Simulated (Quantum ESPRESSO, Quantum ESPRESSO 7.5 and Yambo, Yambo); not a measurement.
## A GW chain in Yambo: InS (GaSe-type monolayer)

Aim: the G0W0 gap of InS (GaSe-type monolayer) on PBE, step by step.

Method: PBE and many-body steps on it, plane waves, in Quantum ESPRESSO 7.5 and Yambo 5.3.0.

### 1. The structure

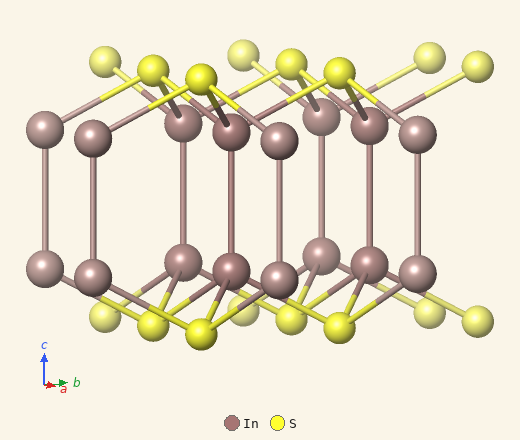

The cell as given, from the side, with the c axis up (indium brown, sulfur yellow). 2×2×1 cells are drawn. Some periodic images of atoms are drawn too.

The cell holds 4 atoms: 2 In and 2 S. Cell: a = 3.925 Å, b = 3.925 Å, c = 19.000 Å, α = 90.0°, β = 90.0°, γ = 120.0°. Vacuum lies along c.

The structure was relaxed with PBE. The runs that relaxed it are not among those shown.

### 2. Ground state

This step: Quantum ESPRESSO 7.5; DFT, PBE, plane waves, norm-conserving pseudopotentials.

The ground-state density comes first.

Contents of pw.in:

```
&control
  calculation = 'scf'
  prefix = 'x'
  outdir = 'o'
  pseudo_dir = 'pseudo'
/
&system
  ibrav = 0
  nat = 4
  ntyp = 2
  ecutwfc = 80.0
  nbnd = 33
  force_symmorphic = .true.
/
&electrons
  conv_thr = 1e-10
  electron_maxstep = 80
  mixing_beta = 0.5
/
ATOMIC_SPECIES
  In 114.82 In.upf
  S 32.06 S.upf
CELL_PARAMETERS angstrom
  3.9248440890 0.0000000002 0.0000000000
  -1.9624220447 3.3990146869 0.0000000000
  0.0000000000 0.0000000000 19.0000000000
ATOMIC_POSITIONS crystal
  In 0.3333333333 0.6666666667 0.5743612223
  In 0.3333333333 0.6666666667 0.4256387777
  S 0.6666666667 0.3333333333 0.6362030403
  S 0.6666666667 0.3333333333 0.3637969597
K_POINTS automatic
  9 9 1 0 0 0
```

Command:

```
$ OMP_NUM_THREADS=1 mpirun -n 4 pw.x -nk 4 -in pw.in > pw.out
```

What it wrote:

```text
Program PWSCF v.7.5 starts

     This program is part of the open-source Quantum ESPRESSO suite
     for quantum simulation of materials; please cite
         "P. Giannozzi et al., J. Phys.:Condens. Matter 21 395502 (2009);
         "P. Giannozzi et al., J. Phys.:Condens. Matter 29 465901 (2017);
         "P. Giannozzi et al., J. Chem. Phys. 152 154105 (2020);
     in publications or presentations arising from this work. More details at
     Message from routine setup:
     using ibrav=0 with symmetry is DISCOURAGED, use correct ibrav instead

     G-vector sticks info

     bravais-lattice index     =            0
     lattice parameter (alat)  =       7.4169  a.u.
     unit-cell volume          =    1710.5101 (a.u.)^3
     number of atoms/cell      =            4
     number of atomic types    =            2
     number of electrons       =        54.00
     number of Kohn-Sham states=           33
     kinetic-energy cutoff     =      80.0000  Ry
     charge density cutoff     =     320.0000  Ry
     scf convergence threshold =      1.0E-10
     mixing beta               =       0.5000
     number of iterations used =            8  plain     mixing
     Exchange-correlation= PBE
                           (   1   4   3   4   0   0   0)

     celldm(1)=   7.416880  celldm(2)=   0.000000  celldm(3)=   0.000000
     celldm(4)=   0.000000  celldm(5)=   0.000000  celldm(6)=   0.000000

     crystal axes: (cart. coord. in units of alat)
               a(1) = (   1.000000   0.000000   0.000000 )
               a(2) = (  -0.500000   0.866025   0.000000 )
               a(3) = (   0.000000   0.000000   4.840957 )

     reciprocal axes: (cart. coord. in units 2 pi/alat)
               b(1) = (  1.000000  0.577350 -0.000000 )
               b(2) = ( -0.000000  1.154701  0.000000 )
               b(3) = (  0.000000 -0.000000  0.206571 )
     Pseudo is Norm-conserving + core correction, Zval = 21.0
     Generated using ONCVPSP code by D. R. Hamann
     Using radial grid of 1964 points,  6 beta functions with:
     Pseudo is Norm-conserving + core correction, Zval =  6.0
     Generated using ONCVPSP code by D. R. Hamann
     Using radial grid of 1146 points,  6 beta functions with:
     In               21.00   114.82000     In( 1.00)
     S                 6.00    32.06000     S ( 1.00)

     12 Sym. Ops. (no inversion) found

   Cartesian axes

     site n.     atom                  positions (alat units)
         1        In     tau(   1) = (  -0.0000000   0.5773503   2.7804578  )
         2        In     tau(   2) = (  -0.0000000   0.5773503   2.0604989  )
         3        S      tau(   3) = (   0.5000000   0.2886751   3.0798313  )
         4        S      tau(   4) = (   0.5000000   0.2886751   1.7611253  )

     number of k points=    12
                       cart. coord. in units 2pi/alat
        k(    1) = (   0.0000000   0.0000000   0.0000000), wk =   0.0246914
        k(    2) = (  -0.0000000   0.1283001   0.0000000), wk =   0.1481481
        k(    3) = (  -0.0000000   0.2566001   0.0000000), wk =   0.1481481
        k(    4) = (  -0.0000000   0.3849002   0.0000000), wk =   0.1481481
        k(    5) = (  -0.0000000   0.5132002   0.0000000), wk =   0.1481481
        k(    6) = (   0.1111111   0.1924501   0.0000000), wk =   0.1481481
        k(    7) = (   0.1111111   0.3207501   0.0000000), wk =   0.2962963
        k(    8) = (   0.1111111   0.4490502   0.0000000), wk =   0.2962963
        k(    9) = (   0.1111111   0.5773503   0.0000000), wk =   0.1481481
        k(   10) = (   0.2222222   0.3849002   0.0000000), wk =   0.1481481
        k(   11) = (   0.2222222   0.5132002   0.0000000), wk =   0.2962963
        k(   12) = (   0.3333333   0.5773503   0.0000000), wk =   0.0493827

     Dense  grid:   165385 G-vectors     FFT dimensions: (  45,  45, 216)

     Initial potential from superposition of free atoms

     starting charge      53.9921, renormalised to      54.0000
     Starting wfcs are   34 randomized atomic wfcs

     per-process dynamical memory:   137.2 Mb

     Self-consistent Calculation

     iteration #  1     ecut=    80.00 Ry     beta= 0.50

     Threshold (ethr) on eigenvalues was too large:
     Diagonalizing with lowered threshold

     total energy              =    -841.99617032 Ry
     estimated scf accuracy    <       0.25058111 Ry

     iteration #  2     ecut=    80.00 Ry     beta= 0.50

     total energy              =    -842.02898358 Ry
     estimated scf accuracy    <       0.24454283 Ry

     iteration #  3     ecut=    80.00 Ry     beta= 0.50

     total energy              =    -842.07906084 Ry
     estimated scf accuracy    <       0.01389599 Ry

     iteration #  4     ecut=    80.00 Ry     beta= 0.50

     total energy              =    -842.08058145 Ry
     estimated scf accuracy    <       0.00113708 Ry

     iteration #  5     ecut=    80.00 Ry     beta= 0.50

     total energy              =    -842.08068204 Ry
     estimated scf accuracy    <       0.00016360 Ry

     iteration #  6     ecut=    80.00 Ry     beta= 0.50

     total energy              =    -842.08071023 Ry
     estimated scf accuracy    <       0.00000182 Ry

     iteration #  7     ecut=    80.00 Ry     beta= 0.50

     total energy              =    -842.08071085 Ry
     estimated scf accuracy    <       0.00000171 Ry

     iteration #  8     ecut=    80.00 Ry     beta= 0.50

     total energy              =    -842.08071109 Ry
     estimated scf accuracy    <       0.00000004 Ry

     iteration #  9     ecut=    80.00 Ry     beta= 0.50

     total energy              =    -842.08071111 Ry
     estimated scf accuracy    <       0.00000001 Ry

     iteration # 10     ecut=    80.00 Ry     beta= 0.50

     total energy              =    -842.08071111 Ry
     estimated scf accuracy    <          6.0E-10 Ry

     iteration # 11     ecut=    80.00 Ry     beta= 0.50

     End of self-consistent calculation

          k = 0.0000 0.0000 0.0000 ( 20647 PWs)   bands (ev):

  -115.3765-115.3752 -73.8620 -73.8620 -73.8605 -73.8605 -73.8390 -73.8190
   -14.7317 -14.5502 -14.5502 -14.4818 -14.4818 -14.4479 -14.4479 -14.3139
   -14.2807 -14.2807 -13.1278 -12.9527  -5.9492  -3.6323  -1.6043  -1.6043
    -1.5440  -1.5440  -0.8477   0.8803   2.3118   4.6645   4.6645   5.1375
     5.2947

          k =-0.0000 0.1283 0.0000 ( 20741 PWs)   bands (ev):

  -115.3765-115.3752 -73.8621 -73.8620 -73.8606 -73.8605 -73.8390 -73.8190
   -14.7350 -14.5866 -14.5456 -14.5412 -14.4711 -14.4519 -14.4422 -14.3182
   -14.2817 -14.2474 -12.9964 -12.8322  -5.8833  -3.6906  -2.1697  -2.0590
    -1.7367  -1.6621  -0.7816   1.3790   2.8280   4.0295   4.7765   5.1744
     5.5768

          k =-0.0000 0.2566 0.0000 ( 20724 PWs)   bands (ev):

  -115.3765-115.3752 -73.8622 -73.8621 -73.8607 -73.8606 -73.8390 -73.8190
   -14.7673 -14.6480 -14.6366 -14.5383 -14.4620 -14.4441 -14.4233 -14.3295
   -14.2836 -14.1944 -12.6591 -12.5193  -5.7818  -4.1389  -3.0702  -2.5714
    -2.0437  -1.9380  -0.7881   1.9806   2.6438   4.1137   4.4677   4.9382
     5.6521

          k =-0.0000 0.3849 0.0000 ( 20650 PWs)   bands (ev):

     [... further k-points ...]

     highest occupied, lowest unoccupied level (ev):    -0.7642    0.8803

!    total energy              =    -842.08071111 Ry
     estimated scf accuracy    <          5.2E-11 Ry

     The total energy is the sum of the following terms:
     one-electron contribution =   -2637.01091059 Ry
     hartree contribution      =    1307.53064185 Ry
     xc contribution           =    -124.93326358 Ry
     ewald contribution        =     612.33282122 Ry

     convergence has been achieved in  11 iterations

     XML data file, charge density, pseudopotentials, collected wavefunctions

=------------------------------------------------------------------------------=
   JOB DONE.
=------------------------------------------------------------------------------=
```

Run time: 57 s. Hardware: 4 MPI ranks of Arm Neoverse V1, shared host; peak memory 0.88 GiB; 3.8 min of CPU time.

This step gave:

- total energy: -11457.0917 eV
- gap: 1.644 eV
- k of the valence top: 0.1111, 0.1111, 0
- k of the conduction bottom: 0, 0, 0
- least direct gap: 1.728 eV

The gap is indirect, with the least direct gap 0.08 eV higher.

### 3. Empty states on the mesh, 6×6×1 mesh, 98 bands

The sums over transitions need many empty states on a uniform mesh; this step solves for them.

pw.in: that of step 2 with these lines changed.

```diff
@@ -1,3 +1,3 @@
 &control
-  calculation = 'scf'
+  calculation = 'nscf'
   prefix = 'x'
@@ -11,3 +11,3 @@
   ecutwfc = 80.0
-  nbnd = 33
+  nbnd = 98
   force_symmorphic = .true.
@@ -15,5 +15,6 @@
 &electrons
-  conv_thr = 1e-10
+  conv_thr = 1e-9
   electron_maxstep = 80
-  mixing_beta = 0.5
+  diago_full_acc = .true.
+  diago_thr_init = 5e-6
 /
@@ -32,2 +33,2 @@
 K_POINTS automatic
-  9 9 1 0 0 0
+  6 6 1 0 0 0
```

What it wrote:

```text
[banner, memory and clock lines left out]
Program PWSCF v.7.5 starts

     Atomic positions and unit cell read from directory:
     o/x.save/

     Message from routine setup:
     using ibrav=0 with symmetry is DISCOURAGED, use correct ibrav instead

     G-vector sticks info

     bravais-lattice index     =            0
     lattice parameter (alat)  =       7.4169  a.u.
     unit-cell volume          =    1710.5101 (a.u.)^3
     number of atoms/cell      =            4
     number of atomic types    =            2
     number of electrons       =        54.00
     number of Kohn-Sham states=           98
     kinetic-energy cutoff     =      80.0000  Ry
     charge density cutoff     =     320.0000  Ry
     Exchange-correlation= PBE
                           (   1   4   3   4   0   0   0)

     celldm(1)=   7.416880  celldm(2)=   0.000000  celldm(3)=   0.000000
     celldm(4)=   0.000000  celldm(5)=   0.000000  celldm(6)=   0.000000

     crystal axes: (cart. coord. in units of alat)
               a(1) = (   1.000000   0.000000   0.000000 )
               a(2) = (  -0.500000   0.866025   0.000000 )
               a(3) = (   0.000000   0.000000   4.840957 )

     reciprocal axes: (cart. coord. in units 2 pi/alat)
               b(1) = (  1.000000  0.577350 -0.000000 )
               b(2) = ( -0.000000  1.154701  0.000000 )
               b(3) = (  0.000000 -0.000000  0.206571 )
     Pseudo is Norm-conserving + core correction, Zval = 21.0
     Generated using ONCVPSP code by D. R. Hamann
     Using radial grid of 1964 points,  6 beta functions with:
     Pseudo is Norm-conserving + core correction, Zval =  6.0
     Generated using ONCVPSP code by D. R. Hamann
     Using radial grid of 1146 points,  6 beta functions with:
     In               21.00   114.82000     In( 1.00)
     S                 6.00    32.06000     S ( 1.00)

     12 Sym. Ops. (no inversion) found

   Cartesian axes

     site n.     atom                  positions (alat units)
         1        In     tau(   1) = (  -0.0000000   0.5773503   2.7804578  )
         2        In     tau(   2) = (  -0.0000000   0.5773503   2.0604989  )
         3        S      tau(   3) = (   0.5000000   0.2886751   3.0798313  )
         4        S      tau(   4) = (   0.5000000   0.2886751   1.7611253  )

     number of k points=     7
                       cart. coord. in units 2pi/alat
        k(    1) = (   0.0000000   0.0000000   0.0000000), wk =   0.0555556
        k(    2) = (  -0.0000000   0.1924501   0.0000000), wk =   0.3333333
        k(    3) = (  -0.0000000   0.3849002   0.0000000), wk =   0.3333333
        k(    4) = (   0.0000000  -0.5773503   0.0000000), wk =   0.1666667
        k(    5) = (   0.1666667   0.2886751   0.0000000), wk =   0.3333333
        k(    6) = (   0.1666667   0.4811252   0.0000000), wk =   0.6666667
        k(    7) = (   0.3333333   0.5773503   0.0000000), wk =   0.1111111

     Dense  grid:   165385 G-vectors     FFT dimensions: (  45,  45, 216)

     The potential is recalculated from file :
     o/x.save/charge-density

     Starting wfcs are   34 randomized atomic wfcs +   64 random wfcs

     Band Structure Calculation

     End of band structure calculation

          k = 0.0000 0.0000 0.0000 ( 20647 PWs)   bands (ev):

  -115.3765-115.3752 -73.8621 -73.8621 -73.8606 -73.8606 -73.8391 -73.8190
   -14.7317 -14.5502 -14.5502 -14.4819 -14.4819 -14.4479 -14.4479 -14.3140
   -14.2808 -14.2808 -13.1279 -12.9527  -5.9492  -3.6323  -1.6044  -1.6044
    -1.5440  -1.5440  -0.8477   0.8802   2.3117   4.6645   4.6645   5.1375
[...]
24.1434  24.5756

          k =-0.0000 0.1925 0.0000 ( 20734 PWs)   bands (ev):

  -115.3765-115.3752 -73.8622 -73.8621 -73.8607 -73.8606 -73.8391 -73.8190
[...]
23.8799  24.2209

          k =-0.0000 0.3849 0.0000 ( 20650 PWs)   bands (ev):

  -115.3765-115.3752 -73.8624 -73.8622 -73.8609 -73.8606 -73.8391 -73.8190
[...]
21.0197  21.1758  21.5765  21.9319  22.3866  23.2646  23.3062  23.5510
    23.7677  23.8564  23.9039  24.1472  24.2643  24.3562  24.5934  24.8214
    25.0032  25.3967

          k = 0.0000-0.5774 0.0000 ( 20692 PWs)   bands (ev):

     [... further k-points ...]

     highest occupied, lowest unoccupied level (ev):    -0.7646    0.8802

     XML data file, pseudopotentials, collected wavefunctions
```

It took 51 s on 4 MPI ranks; peak memory 1.1 GiB; 3.4 min of CPU time.

This step gave:

```yaml
gap: 1.645 eV
k_of_the_valence_top: 0, 0.1667, 0
k_of_the_conduction_bottom: 0, 0, 0
least_direct_gap: 1.728 eV
k_points_computed: 7
lowest_point_of_the_top_converged_band_above_the_valence_top: 24.99 eV
```

On this mesh the gap is 1.645 eV.

### 4. Conversion and set-up

This step: Yambo 5.3.0; conversion and set-up on PBE, plane waves, norm-conserving pseudopotentials.

The states are converted to the many-body program's format and the q mesh is built.

Command:

```
$ (cd o/x.save; p2y > p2y.log; mv SAVE ../..); yambo > setup.log
```

What it wrote:

```text
 Yambo, version 5.3.0

 [02] CORE Variables Setup
 =========================

  [02.01] Unit cells
  ==================

  Cell kind             :  HCP
  Atoms in the cell     :  In  S
  number of In atoms    :  2
  number of S  atoms    :  2

  List of atomic masses
  Mass of In    :  114.8200
  Mass of S     :  32.06000

  List of atomic coordinates    : [cc]
  In1       : -0.62281E-09   4.2821       20.622      order 1
  In2       : -0.62281E-09   4.2821       15.282      order 2
  S1       :   3.70844   2.14107  22.84274  order 3
  S2       :   3.70844   2.14107  13.06206  order 4

  Alat factors          :   7.41688   6.42321  35.90480 [a.u.]
  Direct lattice volume :   1710.51    [a.u.]
  Direct lattice vectors:  A[ 1 ]  A[ 2 ]  A[ 3 ]
   A[ 1 ]:   1.0000      0.58841E-10   0.0000      [iru]
    7.4169      0.37795E-09   0.0000      [cc]
   A[ 2 ]: -0.500000  1.000000  0.000000  [iru]
  -3.708440  6.423207  0.000000  [cc]
   A[ 3 ]:  0.000000  0.000000  1.000000  [iru]
    0.00000   0.00000  35.90480  [cc]

  Recip. lattice volume :  0.145015 [a.u.]
  Recip. lattice vectors:  B[ 1 ]  B[ 2 ]  B[ 3 ]
   B[ 1 ]:  1.000000  0.500000  0.000000  [iku]
   0.847147  0.489100 -0.000000  [cc]
   B[ 2 ]: -0.58841E-10   1.0000       0.0000      [iku]
  -0.49847E-10  0.97820       0.0000      [cc]
   B[ 3 ]:  0.000000  0.000000  1.000000  [iku]
   0.000000 -0.000000  0.174996  [cc]

  [02.02] Symmetries
  ==================

  Inversion symmetry    : yes
  Spatial inversion     : no
  Inversion index       :  13
  K-space Time-reversal : yes
  Magnetic symmetries   : no
  Time-reversal derived K-space symmetries:  13  24
  Group table correct   : yes
  Symmetries units      :  [cc]

   [S  1]:   1.0000      0.36105E-26   0.0000      0.60444E-16   1.0000       0.0000       0.0000       0.0000       1.0000
   [S  2]:  -1.0000     -0.10191E-09   0.0000     -0.11768E-09   1.0000       0.0000       0.0000       0.0000      -1.0000
   [S  3]: -0.500000  0.866025  0.000000 -0.866025 -0.500000  0.000000  0.000000  0.000000  1.000000
[...]
[S  9]: -0.500000 -0.866025  0.000000  0.866025 -0.500000  0.000000  0.000000  0.000000 -1.000000
   [S 10]: -0.500000  0.866025  0.000000 -0.866025 -0.500000  0.000000  0.000000  0.000000 -1.000000
     [... 12 further rows ...]
   [S*23]: -0.500000 -0.866025 -0.000000 -0.866025  0.500000 -0.000000 -0.000000 -0.000000 -1.000000
   [S*24]: -0.500000  0.866025 -0.000000  0.866025  0.500000 -0.000000 -0.000000 -0.000000 -1.000000

  [02.03] Reciprocal space
  ========================

  nG shells         :   7382
  nG charge         :  165385
  nG WFs            :  24763
  nC WFs            :  20734
  G-vecs. in first 80 shells:  [ Number ]
     1    3    5    7    9   11   17   29   41
    43   55   67   69   81   83   95  107  109
   115  127  139  151  153  165  177  189  201
[...]
K/Q-points units:
  rlu = crystal or reduced units; cc = cartesian coordinates; iku = interal k-units

  K [1]          [rlu]:  0.000000  0.000000  0.000000
         WF components:  20647
  K [2]          [rlu]:  0.36093E-26  0.16667       0.0000
         WF components:  20734
  K [3]          [rlu]:  0.72185E-26  0.33333       0.0000
         WF components:  20650
  K [4]          [rlu]: -0.92122E-26 -0.50000       0.0000
         WF components:  20692
  K [5]          [rlu]:  0.166667  0.166667  0.000000
         WF components:  20687
  K [6]          [rlu]:  0.166667  0.333333  0.000000
         WF components:  20634
  K [7]          [rlu]:  0.333333  0.333333  0.000000
         WF components:  20730

  [02.05] Energies & Occupations
  ==============================

  [X] === General ===
  [X] Electronic Temperature                        :  0.000000  0.000000 [eV K]
  [X] Bosonic    Temperature                        :  0.000000  0.000000 [eV K]
  [X] Finite Temperature mode                       : no
  [X] El. density                                   :  0.21304E+24 [cm-3]
  [X] Fermi Level                                   : -0.764624 [eV]

  [X] === Gaps and Widths ===
  [X] Conduction Band Min                           :  1.644869 [eV]
  [X] Valence Band Max                              :  0.000000 [eV]
  [X] Filled Bands                                  :  27
  [X] Empty Bands                                   :   28   98
  [X] Direct Gap                                    :  1.727941 [eV]
  [X] Direct Gap localized at k                     :  1
  [X] Indirect Gap                                  :  1.644869 [eV]
  [X] Indirect Gap between kpts                     :  2  1
  [X] Last valence band width                       :  0.898428 [eV]
  [X] 1st conduction band width                     :  1.449672 [eV]

  E @ K [1]:  [eV]
  -114.6119 -114.6106  -73.0974  -73.0974  -73.0959  -73.0959  -73.0744  -73.0544
[...]
occ @ K [1]
[...]
E @ K [2]:  [eV]
[...]
occ @ K [2]
[...]
E @ K [3]:  [eV]
[...]
occ @ K [3]
[...]
E @ K [4]:  [eV]
[...]
occ @ K [4]
[...]
E @ K [5]:  [eV]
[...]
occ @ K [5]
[...]
E @ K [6]:  [eV]
[...]
occ @ K [6]
[...]
E @ K [7]:  [eV]
[...]
occ @ K [7]
[...]
0.000000  0.000000  0.000000  0.000000  0.000000  0.000000  0.000000  0.000000
   0.000000  0.000000  0.000000  0.000000  0.000000  0.000000  0.000000  0.000000

 [03] Transferred momenta grid and indexing
 ==========================================

 IBZ Q-points                                      :   7
 BZ  Q-points                                      :   36

 K/Q-points units:
 rlu = crystal or reduced units; cc = cartesian coordinates; iku = interal k-units

 Q [1]          [rlu]:  0.000000  0.000000  0.000000
 Q [2]          [rlu]:  0.11632E-16  0.16667       0.0000
 Q [3]          [rlu]:  0.23265E-16  0.33333       0.0000
 Q [4]          [rlu]: -0.34897E-16 -0.50000       0.0000
 Q [5]          [rlu]:  0.166667  0.166667  0.000000
 Q [6]          [rlu]:  0.166667  0.333333  0.000000
 Q [7]          [rlu]:  0.333333  0.333333  0.000000

  [03.01] X indexes
  =================

   [03.01.01] Sigma indexes
   ========================

 [06] Game Over & Game summary
```

[end of part 1 of 2]

[Paths, hosts, dates, memory and timing lines, banners, echoed tables and standing remarks are left out of the program output.]

[Logs are printed without paths, hosts, clocks, repeated set-up lines and the standing remarks that a program may print on its own settings, such as how far it seeks lower states.]

[Runs of the session that timed out or met a known fault of the program may be left out.]

[Hosts, paths, dates, database ids (printed as entryN), source tags and the programs' standing remarks are cut or masked in the printed files.]
